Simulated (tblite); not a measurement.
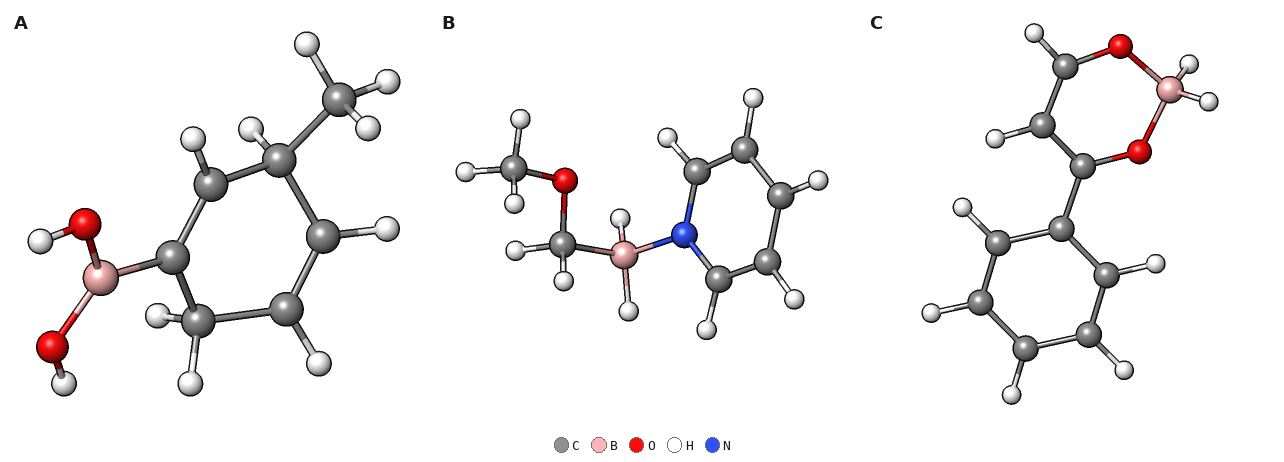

Figure made from data computed with tblite.

Question: Match each picture to its SMILES.
(1) COC[BH2-][n+]1ccccc1
(2) C[C@H]1C=CCC(B(O)O)=C1
(3) [BH2-]1OC=CC(c2ccccc2)=[O+]1

Answer: A is (2), B is (1), C is (3).

Timing: 3 timed runs behind this (inputs of 21 to 22 atoms) needed 0.71 to 0.83 s of wall time each, on one thread of Arm Neoverse V2. The hosts were shared, so the times are rough.
